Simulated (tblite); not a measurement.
# Molecular dynamics, with input and output: C$_{4}$H$_{13}$NSi$_{2}$

- system: C$_{4}$H$_{13}$NSi$_{2}$, SMILES [SiH3]C[C@@H]1CN[SiH2]C1
- method: GFN2-xTB Langevin dynamics, gas phase (tblite 0.8.0)

It belongs to a series of runs on one base structure; here: H on C replaced by CH2SiH3.

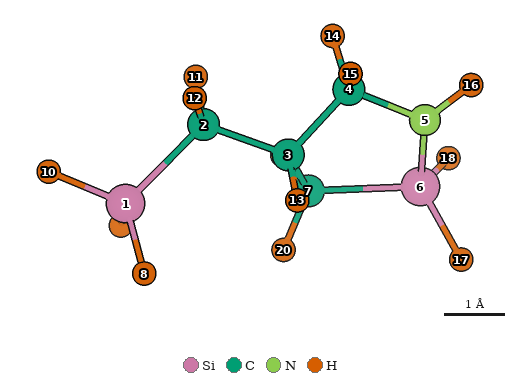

*The input geometry (ball-and-stick view, seen at a tilt; atoms are numbered from 1 in the order of the input).*

Bond lengths as drawn: C–C 1.52 to 1.53 Å, C–H 1.09 to 1.10 Å, C–N 1.45 Å, C–Si 1.90 Å, H–N 1.01 Å, H–Si 1.46 to 1.47 Å and N–Si 1.72 Å.

The input
```
{"job": {"kind": "md", "xc": "GFN2-xTB", "basis": "xTB", "temperature": 600, "steps": 2000, "every": 50}, "charge": 0, "multiplicity": 1}
Si     2.840470    -0.041525    -0.362078
C      1.219951    -1.025172    -0.222457
C      0.059178    -0.230189     0.365627
C     -1.214570    -1.073803     0.480894
N     -2.299588    -0.151430     0.743740
Si    -2.085160     1.406130     0.058697
C     -0.298390     1.012241    -0.450559
H      3.103231     0.653092     0.900215
H      2.776996     0.933538    -1.452936
H      3.927949    -0.983850    -0.640124
H      0.930171    -1.394788    -1.209442
H      1.388845    -1.909920     0.397238
H      0.324717     0.093725     1.377520
H     -1.376423    -1.634797    -0.452216
H     -1.132576    -1.798949     1.298334
H     -3.183060    -0.586864     0.947221
H     -2.226726     2.428917     1.097571
H     -2.928533     1.725631    -1.101355
H     -0.245552     0.775766    -1.514241
H      0.413920     1.812924    -0.264685
```

The first line tells a small driver script what to run in tblite; the rest is the geometry in Å.

Machine: 1 CPU thread, shared host.

Launch command:
```bash
OMP_NUM_THREADS=1 python <driver script> task.json out
```

What the program printed
```
t/fs     T/K      E/eV
    0.0   492.8   -587.61544
   25.0   465.2   -586.78985
   50.0   360.8   -586.37261
   75.0   510.3   -586.46428
  100.0   474.7   -586.41350
  125.0   463.4   -585.99943
  150.0   537.8   -586.29616
  175.0   614.4   -586.62819
  200.0   433.4   -585.93990
  225.0   421.1   -585.96012
  250.0   463.8   -586.23079
  275.0   516.6   -586.21031
  300.0   609.5   -586.65335
  325.0   473.0   -585.69946
  350.0   670.6   -586.22502
  375.0   643.5   -586.04860
  400.0   565.8   -585.59264
  425.0   691.9   -585.80950
  450.0   649.4   -585.89195
  475.0   775.3   -586.10283
  500.0   774.6   -585.82270
  525.0   720.2   -585.81641
  550.0   699.3   -585.86064
  575.0   741.5   -585.85952
  600.0   745.2   -585.68791
  625.0   622.4   -585.17601
  650.0   674.6   -584.82460
  675.0   744.4   -585.49553
  700.0   927.8   -586.11561
  725.0   699.8   -585.23435
  750.0   670.8   -585.33910
  775.0   754.0   -585.83185
  800.0   771.6   -585.69108
  825.0   875.2   -585.69343
  850.0   632.6   -585.16962
  875.0   735.1   -585.58158
  900.0   809.5   -585.54340
  925.0   798.5   -585.49392
  950.0   786.4   -585.14706
  975.0   630.4   -585.96930
 1000.0   752.7   -586.19066
```

Trajectory as extended XYZ (Å, eV, eV/Å), 5 of the 41 frames kept, from step=0 to step=40
```
20
Properties=species:S:1:pos:R:3:forces:R:3 step=0 time_fs=0.0 energy=-587.61544 temperature=492.8
Si    2.8405   -0.0415   -0.3621    0.0004   0.0026  -0.0008
C     1.2200   -1.0252   -0.2225    0.0023  -0.0029  -0.0046
C     0.0592   -0.2302    0.3656    0.0013  -0.0034   0.0037
C    -1.2146   -1.0738    0.4809   -0.0010   0.0046  -0.0006
N    -2.2996   -0.1514    0.7437   -0.0008   0.0005   0.0034
Si   -2.0852    1.4061    0.0587   -0.0001   0.0001  -0.0028
C    -0.2984    1.0122   -0.4506    0.0003  -0.0057   0.0000
H     3.1032    0.6531    0.9002    0.0042  -0.0002   0.0021
H     2.7770    0.9335   -1.4529   -0.0046  -0.0015   0.0041
H     3.9279   -0.9838   -0.6401    0.0048   0.0016   0.0009
H     0.9302   -1.3948   -1.2094    0.0010  -0.0032  -0.0085
H     1.3888   -1.9099    0.3972   -0.0040  -0.0014   0.0039
H     0.3247    0.0937    1.3775   -0.0020   0.0081   0.0047
H    -1.3764   -1.6348   -0.4522   -0.0008  -0.0036   0.0043
H    -1.1326   -1.7989    1.2983   -0.0018   0.0017  -0.0084
H    -3.1831   -0.5869    0.9472    0.0003  -0.0016   0.0034
H    -2.2267    2.4289    1.0976    0.0011   0.0002   0.0048
H    -2.9285    1.7256   -1.1014   -0.0014   0.0002  -0.0021
H    -0.2456    0.7758   -1.5142    0.0015   0.0049  -0.0041
H     0.4139    1.8129   -0.2647   -0.0005  -0.0011  -0.0032
20
Properties=species:S:1:pos:R:3:forces:R:3 step=10 time_fs=250.0 energy=-586.23079 temperature=463.8
Si    2.9216   -0.0765    0.3516    0.2553   0.6458  -1.9439
C     1.2245   -0.9685    0.2015    1.5494  -0.0707  -2.5439
C    -0.0312   -0.1960    0.4551   -0.3317   1.1906  -2.2066
C    -1.3785   -0.9329    0.6056    0.2224   1.0470   0.4142
N    -2.3484    0.1766    0.5681   -0.3751  -0.6567   0.7824
Si   -2.0576    1.2851   -0.6941    0.6205   0.2638   1.4791
C    -0.2570    0.7904   -0.7793   -1.0879  -0.7071   2.6835
H     3.1345    0.9897    1.3160   -0.0492  -0.2863   0.5586
H     2.9970    0.8458   -0.9179    0.0399  -0.8632   0.7717
H     4.0238   -1.1288    0.2135   -0.7455   0.6909   0.3048
H     1.3781   -1.5158   -0.8526   -1.0174   1.0347   1.8993
H     1.2231   -1.6979    0.9215    0.1945  -2.3094   1.6362
H     0.1241    0.2984    1.4185   -0.2022   0.4786  -0.2942
H    -1.6716   -1.6534   -0.1266    0.3985  -0.5150  -1.0090
H    -1.3593   -1.4864    1.5393   -0.3443   0.2055   0.5512
H    -3.2843   -0.0944    0.8353    0.0776  -0.0237   0.0863
H    -2.3090    2.6772   -0.5024   -0.2825   0.5667   0.4361
H    -2.5190    0.8857   -1.9292   -1.2711  -0.5467  -2.1912
H    -0.2432    0.2203   -1.6497    0.9355  -0.9037  -1.3709
H     0.3495    1.6374   -0.8026    1.4132   0.7590  -0.0437
20
Properties=species:S:1:pos:R:3:forces:R:3 step=20 time_fs=500.0 energy=-585.82270 temperature=774.6
Si    2.6932   -0.7445   -0.1857    1.6404   1.4747  -0.3574
C     0.9801   -1.4021    0.1365   -2.5126   2.4386  -2.6403
C     0.0108   -0.1686    0.4111    1.8543   1.8758  -0.1856
C    -1.3142   -0.4943    1.1189    1.1232  -1.1683  -2.4739
N    -2.0906    0.6983    0.9950   -1.8509   1.2896  -0.6025
Si   -1.9312    1.6496   -0.5582    0.9825  -2.6375   0.8495
C    -0.1892    0.8343   -0.7765    0.8253   0.3831  -1.5943
H     3.3865   -0.8642    1.1076    0.0216  -0.2178  -0.0496
H     3.0377    0.7465   -0.4768   -0.7235  -0.8504   0.2245
H     3.4896   -1.2681   -1.3038   -0.2713  -0.4404   0.1064
H     0.4443   -1.9628   -0.6796    0.8169   0.4213   0.3332
H     0.9928   -2.0328    0.9363   -0.0521  -1.5404   2.3320
H     0.5056    0.6305    1.0338    0.0312  -1.3659   0.4817
H    -1.5984   -1.4824    0.5311   -0.6811   1.5430   1.1809
H    -1.0473   -0.7311    2.1301   -0.4074  -0.2239   0.6392
H    -2.9511    0.7542    1.6005    1.2378  -0.2209  -0.9427
H    -1.8601    3.0834   -0.7751   -0.2488   0.1338   0.5023
H    -2.6338    1.0013   -1.7116   -0.3140   0.3582   0.4223
H    -0.0947    0.4401   -1.8506   -0.2511  -0.1066   1.5539
H     0.6609    1.6176   -0.7791   -1.2204  -1.1461   0.2204
20
Properties=species:S:1:pos:R:3:forces:R:3 step=30 time_fs=750.0 energy=-585.33910 temperature=670.8
Si    2.0944   -1.8174   -0.8282    0.3424   0.1606   0.3882
C     0.3430   -1.5525    0.1071    2.1778  -0.3744  -1.0085
C    -0.0548   -0.1556    0.4729   -0.0297   2.3717   2.0237
C    -1.5893   -0.0680    0.8358   -0.6629  -0.0637   2.1088
N    -1.9622    1.3257    1.2870    4.7896  -0.2122  -3.4613
Si   -1.1285    2.2362   -0.0461   -0.4241   0.8240   1.1138
C     0.3343    1.0935   -0.4382   -1.1431  -1.6968   2.1688
H     2.4943   -0.8212   -1.8857   -0.2762  -0.0528   0.8432
H     2.1431   -2.9821   -1.6878   -0.6497  -0.5403  -0.3478
H     3.2404   -2.3279    0.0001   -0.4390   0.7797   0.1419
H    -0.2059   -2.1579   -0.6020   -1.1497   0.5590  -0.0589
H     0.2879   -2.0463    1.0558    0.3188  -0.8738   0.3332
H     0.4971    0.1260    1.4595   -0.7537  -0.7029  -1.1752
H    -2.1473   -0.3626   -0.0789    0.0008  -0.1557   0.7516
H    -1.9253   -0.6852    1.8297    0.9850   0.5454  -2.5000
H    -2.8597    1.4402    1.5980   -2.2885   0.2475   0.5299
H    -0.9099    3.7167   -0.0821   -0.0521  -0.6462   0.6474
H    -1.7036    2.0478   -1.3543   -1.0153   0.0407  -0.5620
H     0.0685    0.7728   -1.3869    0.2239  -0.5173  -2.1515
H     1.3895    1.2914   -0.3744    0.0456   0.3074   0.2145
20
Properties=species:S:1:pos:R:3:forces:R:3 step=40 time_fs=1000.0 energy=-586.19066 temperature=752.7
Si    1.4862   -2.4378   -0.6021   -0.7278  -0.4264   0.7348
C    -0.0215   -1.4933    0.1694    0.4153  -1.4899  -0.3488
C    -0.0155   -0.0810    0.5581    2.4869   2.0999   0.9458
C    -1.2695    0.4425    1.2145   -2.8847  -0.2369   2.2591
N    -1.4525    1.8667    1.0672    1.2682   0.3474  -0.8799
Si   -0.7237    2.4188   -0.3419    1.9428   0.5437  -2.1058
C     0.3309    0.7928   -0.6647   -1.4392   1.7531   0.9339
H     2.0521   -1.9015   -1.8259   -0.0114   0.0804  -0.1599
H     0.9085   -3.9257   -0.9641    0.7269   1.5498   0.5271
H     2.4525   -2.2166    0.5281   -0.1186  -0.4860  -0.5344
H    -0.8307   -1.5812   -0.4942   -1.2658  -0.4381  -1.2139
H    -0.3070   -2.0626    1.0245   -0.2047  -0.7402   0.8781
H     0.7784    0.0745    1.3605   -0.4320  -0.0220  -0.8795
H    -2.2670   -0.0480    0.9141    1.3580   0.0169  -0.0949
H    -1.2925    0.3902    2.3574    0.4539  -0.9244  -1.0189
H    -2.3084    2.2832    1.3048   -1.0963   0.0107   0.7638
H     0.2910    3.5303   -0.4285   -0.5977  -0.2293   0.5319
H    -1.5955    2.6817   -1.5255   -0.0051  -0.0721   0.3526
H    -0.2640    0.4060   -1.4864    1.0413  -0.4533  -0.5118
H     1.3958    1.0574   -0.8204   -0.9099  -0.8833  -0.1794
```

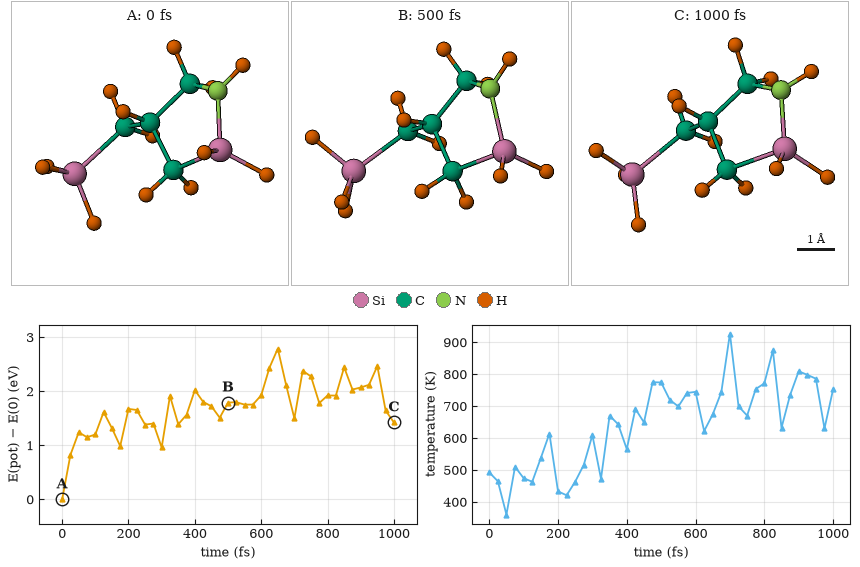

*Frames of the molecular dynamics (ball-and-stick, seen at a tilt) above the curves, on which the letters mark them.*

The trajectory kept here has 41 frames over 1000 fs. The temperature starts at 493 K, ranges from 361 to 928 K and averages 741 K over the second half. The potential energy ends 1.425 eV above its first value. After an unweighted best fit of the last frame on the first, the root-mean-square displacement is 0.85 Å, and H9 has moved furthest (2.15 Å).

Key numbers

- outcome: finished
- mean temperature over the second half: 741 K
- trajectory: 41 frames kept, 1000 fs
- wall time: 57 s
- peak memory: 0.19 GiB
